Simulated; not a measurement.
# V/AlN/V, plane by plane

A film of AlN between V on both sides, with empty space beyond the electrodes. The atoms were relaxed with PBE.

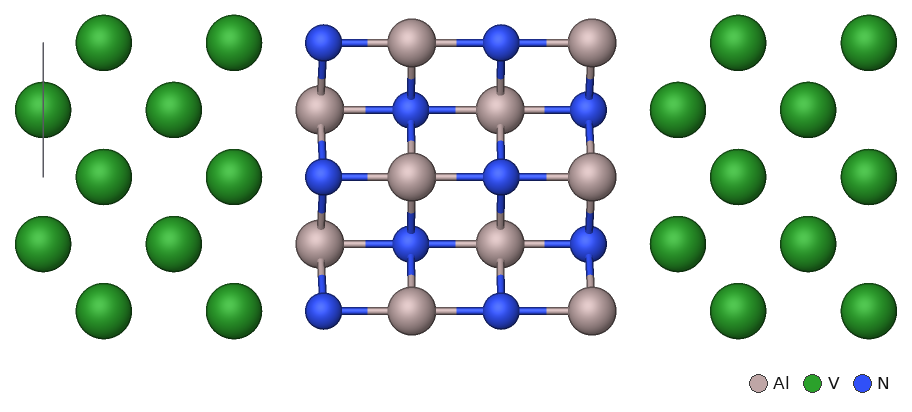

AlN has the rock-salt structure here. Left to right the picture shows four planes of V, four planes that hold Al and N, and four planes of V. From its first to its last plane the AlN film measures 5.96 Å. On both sides the electrode's nearest plane stands 1.95 Å away. To share one net in the plane, the materials are stretched (+) or compressed (−) along the interface: AlN by +3.5 %.

| plane | atoms | distance to the next (Å) |
| --- | --- | --- |
| 1 | 1 V | 1.35 |
| 2 | 1 V | 1.56 |
| 3 | 1 V | 1.34 |
| 4 | 1 V | 1.95 |
| 5 | 1 N and 1 Al | 1.99 |
| 6 | 1 N and 1 Al | 1.99 |
| 7 | 1 N and 1 Al | 1.99 |
| 8 | 1 N and 1 Al | 1.95 |
| 9 | 1 V | 1.34 |
| 10 | 1 V | 1.56 |
| 11 | 1 V | 1.35 |
| 12 | 1 V |  |

Cost of the run (relaxation of atoms, PBE, AlV2N, 16 atoms, k-mesh 8×8×1, cutoff 420 eV): 51 s of wall time on 4 threads of AMD EPYC 7R13 (Zen 3), shared host.
